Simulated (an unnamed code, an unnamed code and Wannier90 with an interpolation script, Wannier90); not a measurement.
# G0W0 band structure of CdSe (Cadmoselite), part 2 of 3

Aim: the G0W0 bands of CdSe (Cadmoselite) along the symmetry lines, with the gap off the mesh.

unnamed code; r2SCAN, Wannier functions and G0W0, plane waves, PAW. Known limits of the many-body steps: not at the basis limit; no spin-orbit coupling.

So far. Step 2 (r2SCAN bands): The gap is direct, at Γ.

The database entry behind the starting cell differs from later determinations by our own check (inner coordinate of an old entry), so it need not match the best structure at ambient conditions.

## 4. Wannier functions by Wannier90 (Cd:5s Cd:4d Se:4p) on 12×12×8

Localised functions give a small Hamiltonian that interpolates between mesh points at no cost.

This step: maximally localised Wannier functions from the overlaps of r2SCAN states (plane waves, PAW).

Input file w.win:

```
num_iter = 1200
conv_tol = 1.0e-8
conv_window = 5
dis_num_iter = 4000
dis_conv_tol = 1.0e-8
dis_mix_ratio = 0.7
write_hr = true
use_ws_distance = false
num_print_cycles = 50
! dft wannier90 interface
! projections by site (counted from 0) and shell: 0 5S, 1 5S, 0 4D, 1 4D, 2 4P, 3 4P
! states of the run's bands (counted from 1): 1-44
num_bands = 44
num_wann  = 18
dis_win_min = -1.17
dis_win_max = 14.52
dis_froz_min = -1.17
dis_froz_max = 9.78
guiding_centres = true

begin unit_cell_cart
Ang
        4.300000002151735                      0.0                      0.0
      -2.1500000010758673        3.723909238136543                      0.0
                      0.0                      0.0                     7.02
end unit_cell_cart

begin atoms_frac
Cd        0.3333333333333333       0.6666666666666666                      0.0
Cd        0.6666666666666666       0.3333333333333333                      0.5
Se        0.3333333333333333       0.6666666666666666                    0.385
Se        0.6666666666666666       0.3333333333333333                    0.885
end atoms_frac

mp_grid = 12 12 8

[... the mesh's points ...]
```

Launch:

```
$ OMP_NUM_THREADS=1 mpirun -n 8 wannier90.x w > wannier90.x.log
```

Numbers of over 12 decimals in the logs are rounded to 6 here.

The log of the run:

```text
TEM
                                    ------

                              Lattice Vectors (Ang)
                    a_1     4.300000   0.000000   0.000000
                    a_2    -2.150000   3.723909   0.000000
                    a_3     0.000000   0.000000   7.020000

                   Unit Cell Volume:     112.40992  (Ang^3)

                        Reciprocal-Space Vectors (Ang^-1)
                    b_1     1.461206   0.843628  -0.000000
                    b_2     0.000000   1.687255   0.000000
                    b_3     0.000000  -0.000000   0.895041

 *----------------------------------------------------------------------------*
 |   Site       Fractional Coordinate          Cartesian Coordinate (Ang)     |
 +----------------------------------------------------------------------------+
 | cd   1   0.33333   0.66667   0.00000   |    0.00000   2.48261   0.00000    |
 | cd   2   0.66667   0.33333   0.50000   |    2.15000   1.24130   3.51000    |
 | se   1   0.33333   0.66667   0.38500   |    0.00000   2.48261   2.70270    |
 | se   2   0.66667   0.33333   0.88500   |    2.15000   1.24130   6.21270    |
 *----------------------------------------------------------------------------*
                                ------------
                                K-POINT GRID
                                ------------

             Grid size = 12 x 12 x  8      Total points = 1152

 *---------------------------------- MAIN ------------------------------------*
 |  Number of Wannier Functions               :                18             |
 |  Number of Objective Wannier Functions     :                18             |
 |  Number of input Bloch states              :                44             |
 |  Output verbosity (1=low, 5=high)          :                 1             |
 |  Timing Level (1=low, 5=high)              :                 1             |
 |  Optimisation (0=memory, 3=speed)          :                 3             |
 |  Length Unit                               :               Ang             |
 |  Post-processing setup (write *.nnkp)      :                 F             |
 |  Using Gamma-only branch of algorithms     :                 F             |
 *----------------------------------------------------------------------------*
 *------------------------------- WANNIERISE ---------------------------------*
 |  Total number of iterations                :              1200             |
 |  Number of CG steps before reset           :                 5             |
 |  Trial step length for line search         :             2.000             |
 |  Convergence tolerence                     :         0.100E-07             |
 |  Convergence window                        :                 5             |
 |  Iterations between writing output         :                50             |
 |  Iterations between backing up to disk     :               100             |
 |  Write r^2_nm to file                      :                 F             |
 |  Write xyz WF centres to file              :                 F             |
 |  Write on-site energies <0n|H|0n> to file  :                 F             |
 |  Use guiding centre to control phases      :                 T             |
 |  Use phases for initial projections        :                 F             |
 |  Iterations before starting guiding centres:                 0             |
 |  Iterations between using guiding centres  :                 1             |
 *----------------------------------------------------------------------------*
 *------------------------------- DISENTANGLE --------------------------------*
 |  Using band disentanglement                :                 T             |
 |  Total number of iterations                :              4000             |
 |  Mixing ratio                              :             0.700             |
 |  Convergence tolerence                     :         1.000E-08             |
 |  Convergence window                        :                 3             |
 *----------------------------------------------------------------------------*
 *-------------------------------- PLOTTING ----------------------------------*
 |  Plotting Hamiltonian in WF basis          :                 T             |
 *----------------------------------------------------------------------------*

 *---------------------------------- K-MESH ----------------------------------*
 +----------------------------------------------------------------------------+
 |                    Distance to Nearest-Neighbour Shells                    |
 |                    ------------------------------------                    |
 |          Shell             Distance (Ang^-1)          Multiplicity         |
 |          -----             -----------------          ------------         |
 |             1                   0.111880                      2            |
 |             2                   0.140605                      6            |
 |             3                   0.179685                     12            |
 |             4                   0.223760                      2            |
 |             5                   0.243534                      6            |
 |             6                   0.264269                     12            |
[...]
Initial State
  WF centre and spread    1  (  0.000000,  2.482606,  0.074288 )     4.30007424
  WF centre and spread    2  (  2.150000,  1.241303,  3.584288 )     4.30007424
  WF centre and spread    3  (  0.000000,  2.482606,  0.002386 )     0.70985354
  WF centre and spread    4  ( -0.000000,  2.473746,  0.006931 )     0.62056302
  WF centre and spread    5  (  0.000000,  2.491474,  0.006931 )     0.62056305
  WF centre and spread    6  (  0.000000,  2.482532, -0.013074 )     0.68955875
  WF centre and spread    7  ( -0.000000,  2.482679, -0.013074 )     0.68955870
  WF centre and spread    8  (  2.150000,  1.241303,  3.512386 )     0.70985354
  WF centre and spread    9  (  2.150000,  1.250163,  3.516931 )     0.62056302
  WF centre and spread   10  (  2.150000,  1.232436,  3.516931 )     0.62056305
[...]
Sum of centres and spreads ( 19.350000, 33.515183, 47.981529 )    30.94991705

      0     0.309E+02     0.0000000000       30.9499170461       8.90  <-- CONV
        O_D=      0.1568675 O_OD=      1.9447960 O_TOT=     30.9499170 <-- SPRD
 ------------------------------------------------------------------------------
 Cycle:      1
[...]
[... cut ...]
0.000000,  2.517674,  2.724332 )     2.47526185
[...]
Sum of centres and spreads ( 19.350000, 33.515183, 47.982198 )    30.40005560

    300    -0.218E-07     0.0001504907       30.4000556003      24.21  <-- CONV
        O_D=      0.1244280 O_OD=      1.4273742 O_TOT=     30.4000556 <-- SPRD
 Delta: O_D= -0.7161496E-07 O_OD=  0.4980457E-07 O_TOT= -0.2181039E-07 <-- DLTA
 ------------------------------------------------------------------------------
 Cycle:    350
[...]
Sum of centres and spreads ( 19.350000, 33.515183, 47.982198 )    30.40005214

    350    -0.217E-06     0.0001358247       30.4000521371      26.74  <-- CONV
        O_D=      0.1244117 O_OD=      1.4273870 O_TOT=     30.4000521 <-- SPRD
 Delta: O_D= -0.9785846E-06 O_OD=  0.7618785E-06 O_TOT= -0.2167061E-06 <-- DLTA
 ------------------------------------------------------------------------------
 Cycle:    400
[...]
Sum of centres and spreads ( 19.350000, 33.515183, 47.982198 )    30.40004972

    400    -0.199E-06     0.0001617024       30.4000497202      29.23  <-- CONV
        O_D=      0.1244001 O_OD=      1.4273962 O_TOT=     30.4000497 <-- SPRD
 Delta: O_D= -0.1206561E-05 O_OD=  0.1007202E-05 O_TOT= -0.1993589E-06 <-- DLTA
 ------------------------------------------------------------------------------
 Cycle:    450
[...]
Sum of centres and spreads ( 19.350000, 33.515183, 47.982198 )    30.40004695

    450    -0.296E-07     0.0000861749       30.4000469451      31.75  <-- CONV
        O_D=      0.1243873 O_OD=      1.4274061 O_TOT=     30.4000469 <-- SPRD
 Delta: O_D= -0.1380169E-06 O_OD=  0.1083828E-06 O_TOT= -0.2963414E-07 <-- DLTA
 ------------------------------------------------------------------------------
 Cycle:    500
[...]
Sum of centres and spreads ( 19.350000, 33.515183, 47.982199 )    30.40004284

    500    -0.204E-07     0.0001099161       30.4000428354      34.27  <-- CONV
        O_D=      0.1243678 O_OD=      1.4274215 O_TOT=     30.4000428 <-- SPRD
 Delta: O_D= -0.7863814E-07 O_OD=  0.5828541E-07 O_TOT= -0.2035273E-07 <-- DLTA
 ------------------------------------------------------------------------------
 Cycle:    550
[...]
Sum of centres and spreads ( 19.350000, 33.515183, 47.982199 )    30.40004059

    550    -0.355E-10     0.0000783539       30.4000405856      36.70  <-- CONV
        O_D=      0.1243571 O_OD=      1.4274300 O_TOT=     30.4000406 <-- SPRD
 Delta: O_D= -0.1562495E-09 O_OD=  0.1207758E-09 O_TOT= -0.3547029E-10 <-- DLTA
 ------------------------------------------------------------------------------
 Cycle:    600
[...]
Sum of centres and spreads ( 19.350000, 33.515183, 47.982199 )    30.40003378

    600    -0.234E-06     0.0005410802       30.4000337782      39.11  <-- CONV
        O_D=      0.1243243 O_OD=      1.4274559 O_TOT=     30.4000338 <-- SPRD
 Delta: O_D= -0.2404205E-06 O_OD=  0.6022652E-08 O_TOT= -0.2343978E-06 <-- DLTA
 ------------------------------------------------------------------------------

             <<<     Delta < 1.000E-08  over  5 iterations     >>>
             <<< Wannierisation convergence criteria satisfied >>>

 Final State
[...]
WF centre and spread   14  ( -0.000000,  2.447992,  2.724298 )     2.47537042
  WF centre and spread   15  (  0.000000,  2.517803,  2.724331 )     2.47525415
  WF centre and spread   16  (  2.150000,  1.241477,  6.186880 )     2.51124504
  WF centre and spread   17  (  2.150000,  1.275917,  6.234298 )     2.47537042
  WF centre and spread   18  (  2.150000,  1.206107,  6.234331 )     2.47525415
  Sum of centres and spreads ( 19.350000, 33.515183, 47.982199 )    30.40002580

         Spreads (Ang^2)       Omega I      =    28.848253487
        ================       Omega D      =     0.124285633
                               Omega OD     =     1.427486680
    Final Spread (Ang^2)       Omega Total  =    30.400025801
 ------------------------------------------------------------------------------

 Writing checkpoint file w.chk... done

 *---------------------------------------------------------------------------*
 |                               PLOTTING                                    |
 *---------------------------------------------------------------------------*

 All done: wannier90 exiting
```

Numbers from this step:

```yaml
gauge_invariant_spread: 28.85 Å²
diagonal_spread: 0.1243 Å²
off_diagonal_spread: 1.427 Å²
total_spread: 30.40 Å²
disentanglement_steps: 266
r_m_s_interpolation_error: 3.87e-4 eV
r_m_s_error_near_the_gap: 8.21e-4 eV
```

Near the gap the model misses directly solved bands by 0.8 meV r.m.s. and by 13 meV at most in the window tested. This tests the starting bands, not the corrections carried with them.

Wannier functions, by row:

| function | x (Å) | y (Å) | z (Å) | spread (Å²) | nearest atom | distance (Å) |
| --- | --- | --- | --- | --- | --- | --- |
| 1 | 0 | 2.483 | 0.077 | 4.43 | Cd1 | 0.077 |
| 2 | 2.15 | 1.241 | 3.587 | 4.43 | Cd2 | 0.077 |
| 3 | 0 | 2.483 | -0.008 | 0.705 | Cd1 | 0.008 |
| 4 | 0 | 2.474 | 0.014 | 0.619 | Cd1 | 0.016 |
| 5 | 0 | 2.492 | 0.014 | 0.619 | Cd1 | 0.016 |
| 6 | 0 | 2.472 | -0.013 | 0.683 | Cd1 | 0.017 |
| 7 | 0 | 2.493 | -0.013 | 0.683 | Cd1 | 0.017 |
| 8 | 2.15 | 1.241 | 3.502 | 0.705 | Cd2 | 0.008 |
| 9 | 2.15 | 1.25 | 3.524 | 0.619 | Cd2 | 0.016 |
| 10 | 2.15 | 1.232 | 3.524 | 0.619 | Cd2 | 0.016 |
| 11 | 2.15 | 1.252 | 3.497 | 0.683 | Cd2 | 0.017 |
| 12 | 2.15 | 1.231 | 3.497 | 0.683 | Cd2 | 0.017 |
| 13 | 0 | 2.482 | 2.677 | 2.511 | Se3 | 0.026 |
| 14 | 0 | 2.448 | 2.724 | 2.475 | Se3 | 0.041 |
| 15 | 0 | 2.518 | 2.724 | 2.475 | Se3 | 0.041 |
| 16 | 2.15 | 1.241 | 6.187 | 2.511 | Se4 | 0.026 |
| 17 | 2.15 | 1.276 | 6.234 | 2.475 | Se4 | 0.041 |
| 18 | 2.15 | 1.206 | 6.234 | 2.475 | Se4 | 0.041 |

Frozen up to 2.60 eV; above it the model need not follow the bands. The electronic bands at the labelled points (eV, zero at the valence-band top):

| point | band 33 | band 34 | band 35 | band 36 | band 37 | band 38 |
| --- | --- | --- | --- | --- | --- | --- |
| Γ | -0.72 | -0.01 | 0.00 | 0.00 | 1.20 | 2.60 |
| M | -2.59 | -1.88 | -1.25 | -0.84 | 3.76 | 4.31 |
| K | -3.12 | -1.81 | -1.81 | -1.81 | 5.30 | 5.30 |
| Γ | -0.72 | -0.01 | 0.00 | 0.00 | 1.20 | 2.60 |
| A | -0.37 | -0.37 | -0.37 | -0.37 | 2.91 | 2.91 |
| L | -1.40 | -1.40 | -1.30 | -1.30 | 3.90 | 3.90 |
| H | -2.53 | -2.53 | -1.07 | -1.07 | 4.71 | 4.71 |
| A | -0.37 | -0.37 | -0.37 | -0.37 | 2.91 | 2.91 |
| jump to L | -1.40 | -1.40 | -1.30 | -1.30 | 3.90 | 3.90 |
| M | -2.59 | -1.88 | -1.25 | -0.84 | 3.76 | 4.31 |
| jump to H | -2.53 | -2.53 | -1.07 | -1.07 | 4.71 | 4.71 |
| K | -3.12 | -1.81 | -1.81 | -1.81 | 5.30 | 5.30 |

The same for Kohn-Sham, solved directly:

| point | band 33 | band 34 | band 35 | band 36 | band 37 | band 38 |
| --- | --- | --- | --- | --- | --- | --- |
| Γ | -0.72 | -0.01 | 0.00 | 0.00 | 1.20 | 2.60 |
| M | -2.59 | -1.88 | -1.25 | -0.84 | 3.69 | 3.70 |
| K | -3.12 | -1.81 | -1.81 | -1.81 | 4.66 | 5.30 |
| Γ | -0.72 | -0.01 | 0.00 | 0.00 | 1.20 | 2.60 |
| A | -0.37 | -0.37 | -0.37 | -0.37 | 2.81 | 2.81 |
| L | -1.40 | -1.40 | -1.30 | -1.30 | 3.40 | 3.40 |
| H | -2.53 | -2.53 | -1.07 | -1.07 | 4.29 | 4.29 |
| A | -0.37 | -0.37 | -0.37 | -0.37 | 2.81 | 2.81 |
| L | -1.40 | -1.40 | -1.30 | -1.30 | 3.40 | 3.40 |
| M | -2.59 | -1.88 | -1.25 | -0.84 | 3.69 | 3.70 |
| H | -2.53 | -2.53 | -1.07 | -1.07 | 4.29 | 4.29 |
| K | -3.12 | -1.81 | -1.81 | -1.81 | 4.66 | 5.30 |

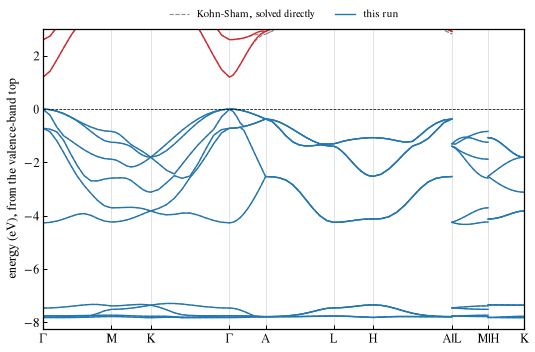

Electronic bands along the path; lines of filled and empty bands in two colours; dashed: Kohn-Sham, solved directly.

## 5. G0W0 at every point of the mesh: 6×6×4 mesh, 468 empty bands, screening to 150 eV

Now the one-shot GW correction: screening in the RPA, then the self-energy of the levels asked for.

This step: G0W0 on r2SCAN, plane waves, PAW.

Input file input.yaml:

```yaml
crystal:
  lattice:
    - [4.3, 0.0, 0.0]
    - [-2.15, 3.72390924, 0.0]
    - [0.0, 0.0, 7.02]
  atoms:
    - { symbol: Cd, position: [0.33333333, 0.66666667, 0.0] }
    - { symbol: Cd, position: [0.66666667, 0.33333333, 0.5] }
    - { symbol: Se, position: [0.33333333, 0.66666667, 0.385] }
    - { symbol: Se, position: [0.66666667, 0.33333333, 0.885] }
kpoints:
  mp_grid: { grid: [6, 6, 4] }
hamiltonian:
  xc: r2scan
scf:
  occupations: { method: fixed }
gw:
  n_empty_bands: 468
  ecut_chi: 150.0
  qp_bands: [v16, c2]
  screening: { model: contour_deformation }
```

Launch:

```
$ dft run input.yaml --threads 8 --pin off --max-ram 18432MiB --backend cpu --events-out ev --progress --plain --runs-dir out
```

The log of the run:

```text
[...]
Crystal: 4 atoms, lattice volume = 112.410 Å³
Basis set: ecut = 500 eV, 2863 PW (Γ), exchange–correlation on 128×128×216 points (64 copies of the dense FFT grid, shifted against one another)
Bands: 44, of which v1, the nominal top of the filled ones, is band 36 counted from 1 (35 counted from 0)
Symmetry: 12 space group operations
[...]
k-points: 21 of 144 (time reversal used)
[...]
SCF iter   1: F=—  HF=-27495.619109 eV  |F-HF|=—  |Δ(HF+E_count)|=         —  Δρ=5.29e-3  dr2=1.98e-2  dr2_τ=3.10e-2  ethr=1.77e-3  ⟨swp⟩=4.9  Hψ=2822  notcnv=0  defer=124
[...]
SCF iter   7: F=-27495.637727 eV  HF=-27495.637727 eV  |F-HF|=1.12e-8  |Δ(HF+E_count)|=   1.67e-7  Δρ=4.09e-6  dr2=1.93e-8  dr2_τ=8.11e-10  ethr=1.39e-10  ⟨swp⟩=8.1  Hψ=3349  notcnv=0
SCF 1 converged in 7 iterations: F = -27495.637727 eV  dr2 = 1.93e-8
[...]
G₀W₀ screening: q 1/21
[... further progress lines ...]
SCF converged after 7 iterations
Free energy (F): -27495.637727 eV
[...]
Internal energy: -27495.637727 eV  (E = F + TS)
E sigma→0 (E₀):  -27495.637727 eV
Fermi energy:    7.180964 eV
[...]
--- Band table (eV; the first three rows and the last of 21) ---
  k-point 0: bands = [... 32 lower, 6.4593, 7.1678, 7.1810, 7.1810, 8.3777, 9.7801, 13.5940, 13.5940, ... 4 higher]
  k-point 1: bands = [... 32 lower, 6.5585, 6.5585, 7.0682, 7.0682, 9.3272, 9.8867, 13.3902, 13.6695, ... 4 higher]
  k-point 2: bands = [... 32 lower, 6.8066, 6.8066, 6.8066, 6.8066, 9.9902, 9.9902, 13.4645, 13.4645, ... 4 higher]
  k-point 20: bands = [... 32 lower, 4.6553, 4.6553, 6.1074, 6.1074, 11.4668, 11.4668, 13.4055, 13.4055, ... 4 higher]
--- G₀W₀: contour deformation, 7 samples at zero and on the imaginary axis and 4 off it, 144 q-points, 468 empty bands' worth ---
  eigenvalues of the whole cell's RPA ε∞ on this k-mesh (on a slab, of 1 + 4πα/V) = 6.4376, 6.6704, 6.6704; static W/v taken at q = 0 is 0.151391
    ik  band        ε_KS         Σx   Σc(E_QP)       V_xc       Z   E_QP_lin       E_QP  E_QP is
     0    21     -1.0195   -36.9470     6.2048   -29.8081  0.7139    -1.9933    -1.9535  root
     0    22     -1.0195   -36.9470     6.2048   -29.8081  0.7139    -1.9933    -1.9535  root
     0    23     -0.9594   -37.1730     6.2015   -30.0310  0.7157    -1.9413    -1.8999  root
     0    24     -0.9594   -37.1730     6.2015   -30.0310  0.7157    -1.9413    -1.8999  root
     0    25     -0.9561   -37.1240     6.2123   -29.9600  0.7161    -1.9510    -1.9077  root
     0    26     -0.6406   -38.3397     6.1796   -31.1638  0.7250    -1.6963    -1.6369  root
     0    27     -0.6406   -38.3397     6.1796   -31.1638  0.7250    -1.6963    -1.6369  root
     0    28     -0.5774   -38.6241     6.1994   -31.4312  0.7256    -1.6301    -1.5709  root
     0    29     -0.5774   -38.6241     6.1994   -31.4312  0.7256    -1.6301    -1.5709  root
     0    30     -0.2833   -38.0858     6.1086   -31.0461  0.7228    -1.2589    -1.2143  root
     0    31      2.9126   -16.2874     2.9654   -12.7003  0.6855     2.2772     2.2909  root
     0    32      6.4593   -19.1014     1.8750   -16.6543  0.7631     5.8768     5.8873  root
     0    33      6.4593   -19.1014     1.8750   -16.6543  0.7631     5.8768     5.8873  root
     0    34      7.1678   -19.4070     1.6175   -17.2875  0.7678     6.6587     6.6659  root
[...]
20    34      4.6553   -16.9890     2.3828   -13.9456  0.7379     3.9744     3.9947  root
    20    35      6.1074   -18.2672     1.9482   -15.7288  0.7575     5.5055     5.5174  root
    20    36      6.1074   -18.2672     1.9482   -15.7288  0.7575     5.5055     5.5174  root
    20    37     11.4668    -7.9824    -4.0224   -12.2014  0.7897    11.6644    11.6634  root
    20    38     11.4668    -7.9824    -4.0224   -12.2014  0.7897    11.6644    11.6634  root
```

Wall time 50 min (8 threads); peak memory 6.2 GiB; 6.3 h of CPU time.

Numbers from this step:

```yaml
bands_summed: 504
rpa_eps_infinity_on_this_mesh_eigenvalues: 6.438, 6.670, 6.670
plane_waves_in_the_screening_matrix: 465
q_points_in_the_mesh: 144
g0w0_gap_on_the_mesh: 1.740 eV
k_of_the_valence_top: 0, 0, 0
k_of_the_conduction_bottom: 0, 0, 0
starting_gap_on_the_mesh: 1.197 eV
z_at_the_valence_top: 0.7689
z_at_the_conduction_bottom: 0.8033
least_direct_g0w0_gap_on_the_computed_points: 1.740 eV
```

The gap on the mesh goes from 1.20 eV to 1.74 eV, a correction of +0.54 eV. Between the two edge states, bare exchange in place of the xc potential would open the gap by 5.66 eV, and correlation takes back 5.11 eV.

[end of part 2 of 3]

[Paths, hosts, dates, memory and timing lines, banners, echoed tables and standing remarks are left out of the program output.]

[Logs are printed without paths, hosts, clocks, repeated set-up lines and the standing remarks that a program may print on its own settings, such as how far it seeks lower states.]

[Runs of the session that timed out or met a known fault of the program may be left out.]

[Hosts, paths, dates, database ids (printed as entryN), source tags and the programs' standing remarks are cut or masked in the printed files.]
